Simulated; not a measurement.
## Electronic structure of GaH$_{5}$N$_{2}$O···H$_{2}$ in real space

The calculation's input:

```
crystal:
  periodic: [false, false, false]
  atoms:
    - { symbol: Ga, position_ang: [0.015131, 0.670543, -0.414671] }
    - { symbol: H, position_ang: [-0.03236, -0.127597, 2.24108] }
    - { symbol: "N", position_ang: [1.616302, -0.188659, -0.696284] }
    - { symbol: H, position_ang: [1.685254, -0.737925, -1.557937] }
    - { symbol: H, position_ang: [2.477727, 0.352144, -0.58591] }
    - { symbol: "N", position_ang: [-1.572136, 0.106233, -1.124831] }
    - { symbol: H, position_ang: [-1.699314, -0.877697, -1.372863] }
    - { symbol: H, position_ang: [-2.440531, 0.487622, -0.741624] }
    - { symbol: O, position_ang: [-0.097329, 2.197206, 0.534465] }
    - { symbol: H, position_ang: [0.765396, 2.545629, 0.819318] }
    - { symbol: H, position_ang: [-0.08484, 0.5631, 2.030558] }
basis:
  gaussian: { orbitals: def2-SVP }
hamiltonian:
  xc: pbe
  dispersion: d4
relax:
  f_tol: 0.03
  max_steps: 50
output:
  orbitals: {}
```

Command:

```sh
dft run input.yaml --threads 2 --pin off --max-ram 3072MiB --backend cpu --events-out ev --progress --plain --runs-dir out
```

The fields are those of the run's last geometry, not of the input's.

All numbers below come from RKS PBE-D4/def2-SVP.

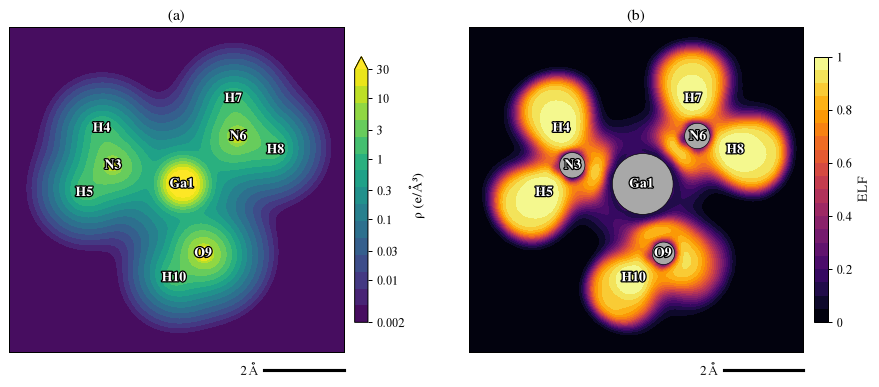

Figure 1. (a) total electron density; (b) electron localisation function on the plane of atoms Ga1, O9 and H10. Grey discs cover the atomic cores in the ELF map.

Interpret the plot.

Answer.
- The section cuts through Ga, N, H and O sites.
- Ga–O (1.82 Å): the density is about 0.82 e/Å³ at the midpoint; the ELF peaks at about 0.85 in the valence shell of O, 0.6 Å from its nucleus, and is about 0.25 at the midpoint.
- Ga–N (1.83 Å): the density is about 0.9 e/Å³ at the midpoint; the ELF peaks at about 0.85 in the valence shell of N, 0.6 Å from its nucleus, and is about 0.35 at the midpoint.
- O–H (0.97 Å): the density is about 3.5 e/Å³ at the midpoint; the ELF climbs to about 1 towards the hydrogen, as it does in any bond to H: a covalent bond by its length.
- N–H (1.02 Å): the density is about 2.7 e/Å³ at the midpoint; the ELF climbs to about 1 towards the hydrogen: a covalent bond by its length.
- The ELF also peaks beside O9, away from the bonds: lone-pair regions.

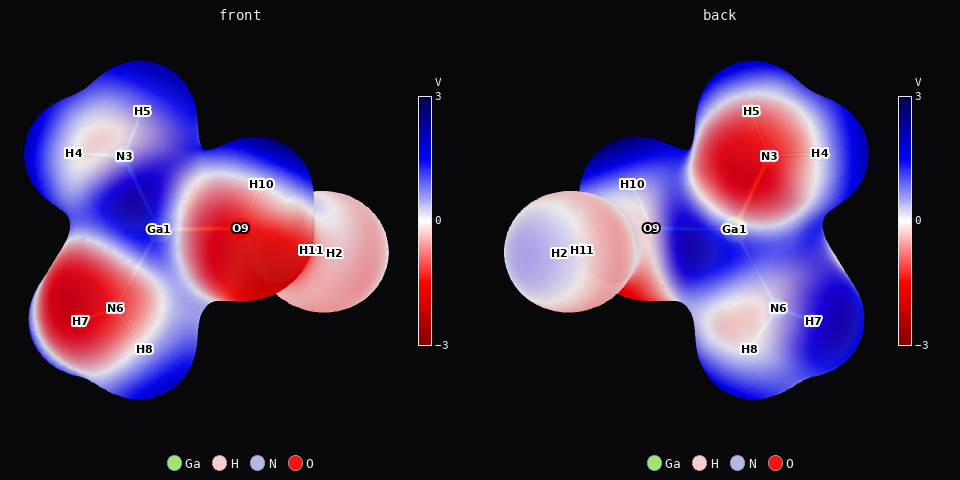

Figure 2. The electrostatic potential painted on the density surface at 0.004 e/bohr³, seen from the front and from behind; red is negative and blue positive.

Where is the surface potential most negative and most positive?

Answer. The most negative region (about −2.0 V) lies over O9, the most positive (about +2.6 V) over H10. O9 is a likely acceptor of a hydrogen bond.

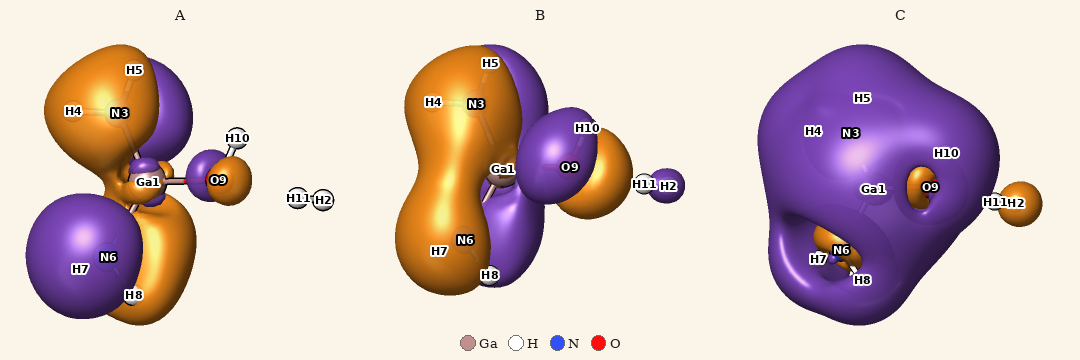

Figure 3. Three frontier orbitals at ±0.05 Å⁻³ᐟ² (orange and purple are the two phases), in no order.

Which picture is the HOMO−1, the HOMO and the LUMO?

Answer. B is the HOMO−1 (−5.83 eV). By Hirshfeld shares it lies mainly on N3 (about 35 %), N6 (about 20 %), O9 (about 20 %) and Ga1 (about 15 %); largely a combination of lone pairs on N3, N6 and O9. A is the HOMO (−5.41 eV). Its weight (Hirshfeld) is mainly on N6 (about 50 %), N3 (about 30 %) and Ga1 (about 10 %); largely a combination of lone pairs on N6 and N3. C is the LUMO (−0.88 eV). It lies mainly on Ga1 (about 40 %), N3 (about 10 %), O9 (about 10 %), N6 (about 10 %) and H10 (about 5 %).

What is the HOMO–LUMO gap?

Answer. 4.53 eV between the orbital energies.

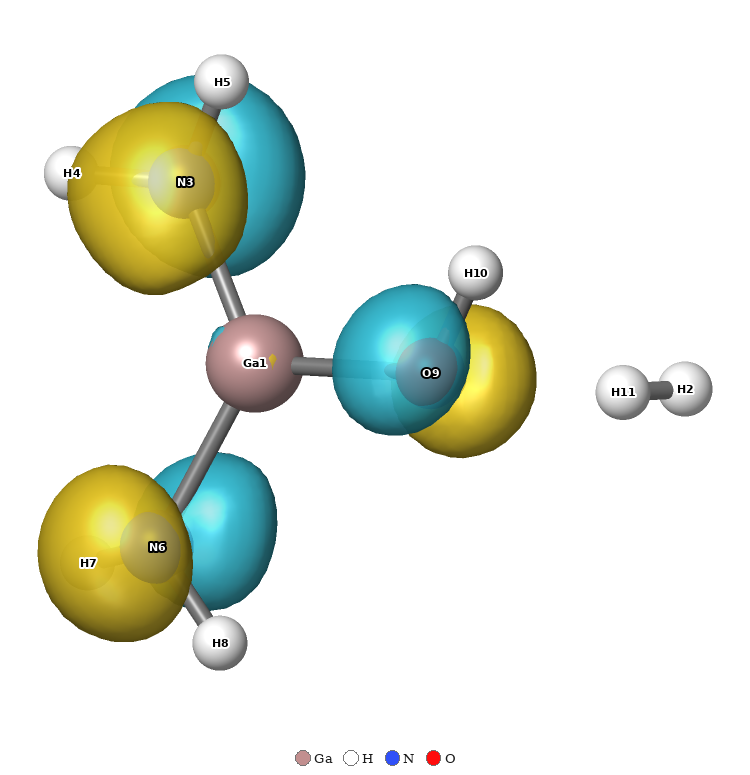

Figure 4. The HOMO−1 at ±0.15 Å⁻³ᐟ² (yellow and cyan are the two phases), seen across its widest extent.

What is the character of this orbital?

Answer. By Hirshfeld shares it lies mainly on N3 (about 35 %), N6 (about 20 %), O9 (about 20 %) and Ga1 (about 15 %); largely a combination of lone pairs on N3, N6 and O9. Its energy is −5.83 eV.

The PBE-D4/def2-SVP relaxation behind this (11 atoms in its input) took 21 s of wall time on 2 threads of Arm Neoverse V2, with a peak memory of 0.15 GiB. The host was shared, so the time is rough. The program was a development build.
